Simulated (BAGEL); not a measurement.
# SiH2SCl (SMILES S[SiH]Cl) at 5 levels

We compute a comparison of 5 runs (UHF/STO-3G, UHF/3-21G, UHF/6-31G**, UHF/def2-SVP, UHF/cc-pVTZ) of SiH2SCl. 

The calculation is run with BAGEL 1.2.2.

6 further runs of the same task are left out: 6 set aside as unsound or not needed.

**1. The system as given**

SiH2SCl has 5 atoms, charge 0, and is taken as a doublet. As SMILES, `S[SiH]Cl`. The shape is that of a PBE0-D4/def2-TZVP optimisation. This is one conformer, not always the lowest.

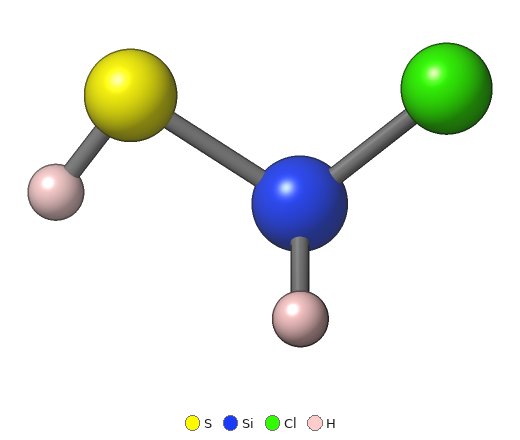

Viewed from a chosen angle; sulfur yellow, silicon blue, chlorine green, hydrogen pink.

**2. A single-point energy at UHF/STO-3G (density fitting with qzvpp-jkfit) (run 1)**

The input, job.json:

```json
{ "bagel" : [

{
  "title" : "molecule",
  "basis" : "sto-3g",
  "df_basis" : "qzvpp-jkfit",
  "geometry" : [
    { "atom" : "S", "xyz" : [    -2.81474706,     0.27344337,    -0.20862576 ] },
    { "atom" : "Si", "xyz" : [     1.19714150,     0.16232747,    -0.56011482 ] },
    { "atom" : "Cl", "xyz" : [     2.50218636,     3.45215168,     1.03084560 ] },
    { "atom" : "H", "xyz" : [    -3.08592276,    -2.03523504,    -1.23947137 ] },
    { "atom" : "H", "xyz" : [     2.29563930,    -1.99158236,     0.89913169 ] }
  ]
},

{
  "title" : "uhf",
  "nopen" : 1
},

{
  "title" : "print",
  "file" : "orbitals.molden",
  "orbitals" : "true"
}

]}
```

Started as:

```sh
$ BAGEL_NUM_THREADS=1 BAGEL job.json > job.out
```

The log of the run:

```text
* using 1 threads per process

  ===============================================================
  ===============================================================

  *** Geometry ***

  { "atom" : "S", "xyz" : [     -2.814747,      0.273443,     -0.208626 ] },
  { "atom" : "Si", "xyz" : [      1.197142,      0.162327,     -0.560115 ] },
  { "atom" : "Cl", "xyz" : [      2.502186,      3.452152,      1.030846 ] },
  { "atom" : "H", "xyz" : [     -3.085923,     -2.035235,     -1.239471 ] },
  { "atom" : "H", "xyz" : [      2.295639,     -1.991582,      0.899132 ] },

  Number of auxiliary basis functions:      420

  Since a DF basis is specified, we compute 2- and 3-index integrals:
    o Being stored without compression. Storage requirement is 0.003 GB

  Number of basis functions:       29
  Number of electrons      :       49

    * METHOD: MOLECULE                             0.08

  *** Open-shell HF ***

  === Nuclear Repulsion ===
   182.3036215186

      * DIIS with orbital gradients will be used.

  === UHF iteration (sto-3g) ===
      0      -1134.48447083          0.02163694           0.02
      1      -1134.54264406          0.00483071           0.02
      2      -1134.54745879          0.00177681           0.02
[... 12 lines of this table left out ...]
     15      -1134.54887565          0.00000000           0.02
    * SCF iteration converged.

    * S^2 (UHF) is 0.7539

    * Permanent dipole moment:
           (    0.122798,     1.233589,     0.757162) a.u.

    * METHOD: UHF                                  0.40

    * METHOD: PRINT                                0.00

  ===============================================================
```

It took 0.74 s on 1 thread of Intel Xeon 6975P-C (Granite Rapids), shared host; peak memory 0.078 GiB.

**3. The energy at UHF/3-21G (density fitting with qzvpp-jkfit) (run 2)**

The input, input.json:

```json
{ "bagel" : [

{
  "title" : "molecule",
  "basis" : "3-21g",
  "df_basis" : "qzvpp-jkfit",
  "angstrom" : false,
  "geometry" : [
    { "atom" : "S", "xyz" : [    -2.81474706,     0.27344337,    -0.20862576 ] },
    { "atom" : "Si", "xyz" : [     1.19714150,     0.16232747,    -0.56011482 ] },
    { "atom" : "Cl", "xyz" : [     2.50218636,     3.45215168,     1.03084560 ] },
    { "atom" : "H", "xyz" : [    -3.08592276,    -2.03523504,    -1.23947137 ] },
    { "atom" : "H", "xyz" : [     2.29563930,    -1.99158236,     0.89913169 ] }
  ]
},

{ "title" : "uhf", "nopen" : 1 },

{ "title" : "print", "file" : "orbitals.molden", "orbitals" : true }

]}
```

Started as:

```sh
$ BAGEL_NUM_THREADS=1 BAGEL input.json > input.out
```

The log of the run:

```text
* using 1 threads per process

  ===============================================================
  ===============================================================

  *** Geometry ***

  { "atom" : "S", "xyz" : [     -2.814747,      0.273443,     -0.208626 ] },
  { "atom" : "Si", "xyz" : [      1.197142,      0.162327,     -0.560115 ] },
  { "atom" : "Cl", "xyz" : [      2.502186,      3.452152,      1.030846 ] },
  { "atom" : "H", "xyz" : [     -3.085923,     -2.035235,     -1.239471 ] },
  { "atom" : "H", "xyz" : [      2.295639,     -1.991582,      0.899132 ] },

  Number of auxiliary basis functions:      420

  Since a DF basis is specified, we compute 2- and 3-index integrals:
    o Being stored without compression. Storage requirement is 0.006 GB

  Number of basis functions:       43
  Number of electrons      :       49

    * METHOD: MOLECULE                             0.08

  *** Open-shell HF ***

  === Nuclear Repulsion ===
   182.3036215186

      * DIIS with orbital gradients will be used.

  === UHF iteration (3-21g) ===
      0      -1141.36224065          0.02275521           0.04
      1      -1141.41823288          0.00813701           0.03
      2      -1141.42532645          0.00318087           0.03
[... 14 lines of this table left out ...]
     17      -1141.42703209          0.00000001           0.03
    * SCF iteration converged.

    * S^2 (UHF) is 0.7539

    * Permanent dipole moment:
           (   -0.212456,     1.311271,     0.692663) a.u.

    * METHOD: UHF                                  0.72

    * METHOD: PRINT                                0.00

  ===============================================================
```

Run time: 1.1 s. Hardware: 1 thread of Intel Xeon 6975P-C (Granite Rapids), shared host; peak memory 0.078 GiB.

Runs 3 to 4 aren't shown in full; the table further down has their settings and results.

**4. The energy at UHF/cc-pVTZ (density fitting with qzvpp-jkfit) (run 5)**

The input, input.json:

```json
{ "bagel": [

{
  "title": "molecule",
  "basis": "cc-pvtz.json",
  "df_basis": "qzvpp-jkfit",
  "geometry": [
    { "atom": "S", "xyz": [ -2.81474706,  0.27344337, -0.20862576 ] },
    { "atom": "Si", "xyz": [  1.19714150,  0.16232747, -0.56011482 ] },
    { "atom": "Cl", "xyz": [  2.50218636,  3.45215168,  1.03084560 ] },
    { "atom": "H", "xyz": [ -3.08592276, -2.03523504, -1.23947137 ] },
    { "atom": "H", "xyz": [  2.29563930, -1.99158236,  0.89913169 ] }
  ]
},
{ "title": "uhf", "nopen": 1 },
{ "title": "print", "file": "orbitals.molden", "orbitals": "true" }

]}
```

The basis set cc-pVTZ is read from a file made from the Basis Set Exchange's data (not shown).

Started as:

```sh
$ BAGEL_NUM_THREADS=1 BAGEL input.json > input.out
```

The log of the run:

```text
* using 1 threads per process

  ===============================================================
  ===============================================================

  *** Geometry ***

  { "atom" : "S", "xyz" : [     -2.814747,      0.273443,     -0.208626 ] },
  { "atom" : "Si", "xyz" : [      1.197142,      0.162327,     -0.560115 ] },
  { "atom" : "Cl", "xyz" : [      2.502186,      3.452152,      1.030846 ] },
  { "atom" : "H", "xyz" : [     -3.085923,     -2.035235,     -1.239471 ] },
  { "atom" : "H", "xyz" : [      2.295639,     -1.991582,      0.899132 ] },

  Number of auxiliary basis functions:      420

  Since a DF basis is specified, we compute 2- and 3-index integrals:
    o Being stored without compression. Storage requirement is 0.057 GB

  Number of basis functions:      130
  Number of electrons      :       49

    * METHOD: MOLECULE                             0.18

  *** Open-shell HF ***

  === Nuclear Repulsion ===
   182.3036215186

      * DIIS with orbital gradients will be used.

  === UHF iteration (cc-pvtz.json) ===
      0      -1147.13355506          0.01586413           0.16
      1      -1147.20584574          0.00738875           0.16
      2      -1147.21952777          0.00334631           0.16
[... 13 lines of this table left out ...]
     16      -1147.22349046          0.00000001           0.16
    * SCF iteration converged.

    * S^2 (UHF) is 0.7575

    * Permanent dipole moment:
           (   -0.001083,     0.732763,     0.342600) a.u.

    * METHOD: UHF                                  2.91

    * METHOD: PRINT                                0.01

  ===============================================================
```

It took 3.6 s on 1 thread of Intel Xeon 6975P-C (Granite Rapids), shared host; peak memory 0.15 GiB.

**5. All runs side by side**

```csv
run,level,energy (Eh),dipole moment (D),⟨S²⟩,wall time
1,UHF/STO-3G (density fitting with qzvpp-jkfit),-1134.548876,3.69,0.754,0.74 s
2,UHF/3-21G (density fitting with qzvpp-jkfit),-1141.427032,3.81,0.754,1.1 s
3,"UHF/6-31G** (density fitting with qzvpp-jkfit, spherical functions)",-1147.109772,2.72,0.755,1.5 s
4,UHF/def2-SVP (density fitting with qzvpp-jkfit),-1146.801916,2.36,0.755,1.6 s
5,UHF/cc-pVTZ (density fitting with qzvpp-jkfit),-1147.223490,2.06,0.757,3.6 s
```

**6. Summary of results**

```
            quantity           value
 run 5: total energy  -1147.22349 Eh
run 5: dipole moment          2.06 D
         run 5: ⟨S²⟩           0.757
```

In words: The dipole moment (its size) runs from 2.06 D (UHF/cc-pVTZ) to 3.81 D (UHF/3-21G). In run 1 the basis is minimal, so the values are rough. All runs together took 8.5 s, the longest 3.6 s.
